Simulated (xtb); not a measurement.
## Geometry relaxation, with input and output: BSiNH₅OF (part 1 of 3)

The run: geometry relaxation of BSiNH₅OF, SMILES NBO[SiH2]F. Method and program: GFN2-xTB (xtb 6.7.1 later snapshot).

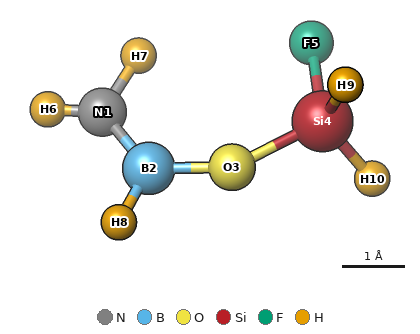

The structure as given in the input (ball-and-stick view, seen at a tilt; atoms are numbered from 1 in the order of the input).

Input (geom.xyz)
```
10

N     -1.73477    -0.67410     0.39915
B     -0.46286    -1.22325     0.22777
O      0.70705    -0.55908    -0.07277
Si     1.44823     0.90592    -0.45351
F      0.36766     2.12066    -0.50135
H     -2.49454    -1.07359     0.65778
H     -1.81242     0.50710     0.30720
H     -0.26473    -2.34247     0.37741
H      2.23814     1.22102     0.68495
H      2.01690     0.76087    -1.70852
```

Run as:
```bash
xtb geom.xyz --ohess loose > run.log
```

Log
```
* xtb version 6.7.1
   ID    Z sym.   atoms
    1    7 N      1
    2    5 B      2
    3    8 O      3
    4   14 Si     4
    5    9 F      5
    6    1 H      6-10

           -------------------------------------------------
          |                Calculation Setup                |
           -------------------------------------------------

          program call               : xtb geom.xyz --ohess loose
          coordinate file            : geom.xyz
          omp threads                :                     1

           -------------------------------------------------
          |                 G F N 2 - x T B                 |
           -------------------------------------------------

      * Hamiltonian:
        H0-scaling (s, p, d)           1.850000    2.230000    2.230000
        zeta-weighting                 0.500000
      * Dispersion:
        s8                             2.700000
        a1                             0.520000
        a2                             5.000000
        s9                             5.000000
      * Repulsion:
        kExp                           1.500000    1.000000
        rExp                           1.000000
      * Coulomb:
        alpha                          2.000000
        third order                    shell-resolved
        anisotropic                    true
        a3                             3.000000
        a5                             4.000000
        cn-shift                       1.200000
        cn-exp                         4.000000
        max-rad                        5.000000

          ...................................................
          :                      SETUP                      :
          :.................................................:
          :  # basis functions                  31          :
          :  # atomic orbitals                  30          :
          :  # shells                           16          :
          :  # electrons                        30          :
          :  max. iterations                   250          :
          :  Hamiltonian                  GFN2-xTB          :
          :  restarted?                      false          :
          :  GBSA solvation                  false          :
          :  PC potential                    false          :
          :  electronic temp.          300.0000000     K    :
          :  accuracy                    1.0000000          :
          :  -> integral cutoff          0.2500000E+02      :
          :  -> integral neglect         0.1000000E-07      :
          :  -> SCF convergence          0.1000000E-05 Eh   :
          :  -> wf. convergence          0.1000000E-03 e    :
          :  Broyden damping             0.4000000          :
          :  net charge                          0          :
          :  unpaired electrons                  0          :
          ...................................................

 iter      E             dE          RMSdq      gap      omega  full diag
   1    -17.3990848 -0.173991E+02  0.926E+00    5.94       0.0  T
   2    -17.5324405 -0.133356E+00  0.528E+00    5.72       1.0  T
   3    -17.5394161 -0.697555E-02  0.221E+00    6.10       1.0  T
   4    -17.5430037 -0.358761E-02  0.108E+00    5.99       1.0  T
   5    -17.5440006 -0.996886E-03  0.455E-01    5.99       1.0  T
   6    -17.5446184 -0.617808E-03  0.173E-01    6.02       1.0  T
   7    -17.5446398 -0.214409E-04  0.684E-02    5.98       1.0  T
   8    -17.5446410 -0.117891E-05  0.369E-02    5.99       1.0  T
   9    -17.5446445 -0.347312E-05  0.117E-02    5.98       2.7  T
  10    -17.5446448 -0.328256E-06  0.537E-03    5.98       5.9  T
  11    -17.5446449 -0.957762E-07  0.294E-03    5.98      10.7  T
  12    -17.5446450 -0.944257E-07  0.418E-04    5.98      75.6  T
  13    -17.5446450 -0.793328E-09  0.217E-04    5.98     146.0  T

   *** convergence criteria satisfied after 13 iterations ***

         #    Occupation            Energy/Eh            Energy/eV
      -------------------------------------------------------------
         1        2.0000           -0.8410060             -22.8849
       ...           ...                  ...                  ...
         9        2.0000           -0.5022339             -13.6665
        10        2.0000           -0.4838916             -13.1674
        11        2.0000           -0.4817243             -13.1084
        12        2.0000           -0.4619804             -12.5711
        13        2.0000           -0.4319612             -11.7543
        14        2.0000           -0.4091003             -11.1322
        15        2.0000           -0.4018999             -10.9363 (HOMO)
        16                         -0.1820948              -4.9551 (LUMO)
        17                         -0.1686442              -4.5890
        18                         -0.1655560              -4.5050
        19                         -0.0965903              -2.6284
        20                         -0.0776657              -2.1134
       ...                                ...                  ...
        30                          0.9713806              26.4326
      -------------------------------------------------------------
                  HL-Gap            0.2198052 Eh            5.9812 eV
             Fermi-level           -0.2919974 Eh           -7.9457 eV

 SCC (total)                   0 d,  0 h,  0 min,  0.005 sec
 SCC setup                      ...        0 min,  0.000 sec (  1.676%)
 Dispersion                     ...        0 min,  0.000 sec (  0.739%)
 classical contributions        ...        0 min,  0.000 sec (  0.158%)
 integral evaluation            ...        0 min,  0.001 sec ( 12.424%)
 iterations                     ...        0 min,  0.003 sec ( 60.175%)
 molecular gradient             ...        0 min,  0.001 sec ( 23.115%)
 printout                       ...        0 min,  0.000 sec (  1.432%)

         :::::::::::::::::::::::::::::::::::::::::::::::::::::
         ::                     SUMMARY                     ::
         :::::::::::::::::::::::::::::::::::::::::::::::::::::
         :: total energy             -17.396799271066 Eh    ::
         :: gradient norm              0.262466827837 Eh/a0 ::
         :: HOMO-LUMO gap              5.981203638963 eV    ::
         ::.................................................::
         :: SCC energy               -17.544640548165 Eh    ::
         :: -> isotropic ES            0.082551452484 Eh    ::
         :: -> anisotropic ES          0.003084302768 Eh    ::
         :: -> anisotropic XC          0.000659209011 Eh    ::
         :: -> dispersion             -0.004967915492 Eh    ::
         :: repulsion energy           0.147841277100 Eh    ::
         :: add. restraining           0.000000000000 Eh    ::
         :: total charge               0.000000000000 e     ::
         :::::::::::::::::::::::::::::::::::::::::::::::::::::

      -----------------------------------------------------------
     |                   =====================                   |
     |                        A N C O P T                        |
     |                   =====================                   |
     |               Approximate Normal Coordinate               |
     |                Rational Function Optimizer                |
      -----------------------------------------------------------

          ...................................................
          :                      SETUP                      :
          :.................................................:
          :   optimization level             loose          :
          :   max. optcycles                   200          :
          :   ANC micro-cycles                  20          :
          :   degrees of freedom                24          :
          :.................................................:
          :   RF solver                   davidson          :
          :   write xtbopt.log                true          :
          :   linear?                        false          :
          :   energy convergence         0.5000000E-04 Eh   :
          :   grad. convergence          0.4000000E-02 Eh/α :
          :   maximum RF displ.          1.0000000          :
          :   Hlow (freq-cutoff)         0.1000000E-01      :
          :   Hmax (freq-cutoff)         5.0000000          :
          :   S6 in model hess.         20.0000000          :
          ...................................................

generating ANC from exact Hessian ...
Using Lindh-Hessian (1995)
 Shifting diagonal of input Hessian by    1.0178154252196106E-002
 Lowest  eigenvalues of input Hessian
    0.010000    0.000000    0.000000    0.000000    0.000000    0.000000
    0.000000    0.010705    0.019050    0.022141    0.045374    0.046840
    0.060554    0.072938    0.080042    0.090565    0.106769    0.110343
 Highest eigenvalues
    0.852563    0.978125    1.482627    1.546533    1.801463    2.058932

........................................................................
.............................. CYCLE    1 ..............................
........................................................................

 iter      E             dE          RMSdq      gap      omega  full diag
   1    -17.5446450 -0.175446E+02  0.346E-05    5.98       0.0  T
   2    -17.5446450 -0.483524E-11  0.164E-05    5.98    1927.6  T
   3    -17.5446450 -0.646594E-12  0.823E-06    5.98    3843.9  T
     SCC iter.                  ...        0 min,  0.001 sec
     gradient                   ...        0 min,  0.001 sec
 * total energy  :   -17.3967993 Eh     change       -0.5127632E-09 Eh
   gradient norm :     0.2624675 Eh/α   predicted     0.0000000E+00 (-100.00%)
   displ. norm   :     0.2349045 α      lambda       -0.5076765E-01
   maximum displ.:     0.1053382 α      in ANC's #20, #21, #15, ...

........................................................................
.............................. CYCLE    2 ..............................
........................................................................

 iter      E             dE          RMSdq      gap      omega  full diag
   1    -17.5551605 -0.175552E+02  0.456E-01    6.11       0.0  T
   2    -17.5552922 -0.131607E-03  0.344E-01    6.14       1.0  T
   3    -17.5553025 -0.103871E-04  0.168E-01    6.15       1.0  T
   4    -17.5552979  0.464085E-05  0.737E-02    6.17       1.0  T
   5    -17.5553078 -0.985410E-05  0.233E-02    6.15       1.4  T
   6    -17.5553077  0.441973E-07  0.107E-02    6.15       3.0  T
   7    -17.5553078 -0.128576E-06  0.457E-03    6.15       6.9  T
   8    -17.5553079 -0.149287E-07  0.108E-03    6.15      29.2  T
   9    -17.5553079 -0.920224E-09  0.391E-04    6.15      80.8  T
  10    -17.5553079 -0.717932E-10  0.713E-05    6.15     443.8  T
     SCC iter.                  ...        0 min,  0.002 sec
     gradient                   ...        0 min,  0.001 sec
 * total energy  :   -17.4296113 Eh     change       -0.3281200E-01 Eh
   gradient norm :     0.0833676 Eh/α   predicted    -0.2678450E-01 ( -18.37%)
   displ. norm   :     0.2023859 α      lambda       -0.1247487E-01
   maximum displ.:     0.1154928 α      in ANC's #16, #3, #20, ...

........................................................................
.............................. CYCLE    3 ..............................
........................................................................

 iter      E             dE          RMSdq      gap      omega  full diag
   1    -17.5734718 -0.175735E+02  0.380E-01    6.29       0.0  T
   2    -17.5735832 -0.111401E-03  0.267E-01    6.29       1.0  T
   3    -17.5735888 -0.560035E-05  0.137E-01    6.30       1.0  T
   4    -17.5735857  0.315230E-05  0.525E-02    6.30       1.0  T
   5    -17.5735920 -0.628274E-05  0.183E-02    6.30       1.7  T
   6    -17.5735920  0.198109E-07  0.742E-03    6.30       4.3  T
   7    -17.5735920 -0.549496E-07  0.239E-03    6.30      13.2  T
   8    -17.5735920 -0.232821E-08  0.695E-04    6.30      45.5  T
   9    -17.5735920 -0.759364E-09  0.259E-04    6.30     122.1  T
     SCC iter.                  ...        0 min,  0.002 sec
     gradient                   ...        0 min,  0.001 sec
 * total energy  :   -17.4339593 Eh     change       -0.4347990E-02 Eh
   gradient norm :     0.0512680 Eh/α   predicted    -0.6492922E-02 (  49.33%)
   displ. norm   :     0.0997914 α      lambda       -0.3187027E-02
   maximum displ.:     0.0534560 α      in ANC's #15, #4, #3, ...

........................................................................
.............................. CYCLE    4 ..............................
........................................................................

 iter      E             dE          RMSdq      gap      omega  full diag
   1    -17.5685762 -0.175686E+02  0.163E-01    6.28       0.0  T
   2    -17.5685786 -0.239570E-05  0.991E-02    6.29       1.0  T
   3    -17.5685790 -0.365509E-06  0.112E-02    6.30       2.8  T
   4    -17.5685791 -0.939279E-07  0.635E-03    6.30       5.0  T
   5    -17.5685792 -0.106784E-06  0.265E-03    6.30      11.9  T
   6    -17.5685792 -0.337160E-09  0.834E-04    6.30      37.9  T
   7    -17.5685792 -0.710926E-09  0.456E-04    6.30      69.3  T
     SCC iter.                  ...        0 min,  0.002 sec
     gradient                   ...        0 min,  0.001 sec
 * total energy  :   -17.4354752 Eh     change       -0.1515923E-02 Eh
   gradient norm :     0.0139357 Eh/α   predicted    -0.1609385E-02 (   6.17%)
   displ. norm   :     0.0538312 α      lambda       -0.3037360E-03
   maximum displ.:     0.0372033 α      in ANC's #3, #4, #16, ...

........................................................................
.............................. CYCLE    5 ..............................
........................................................................
```

The xtb run behind this (10 atoms in its input) took 0.28 s of wall time on one thread of Arm Neoverse V1. The host was shared with other jobs.
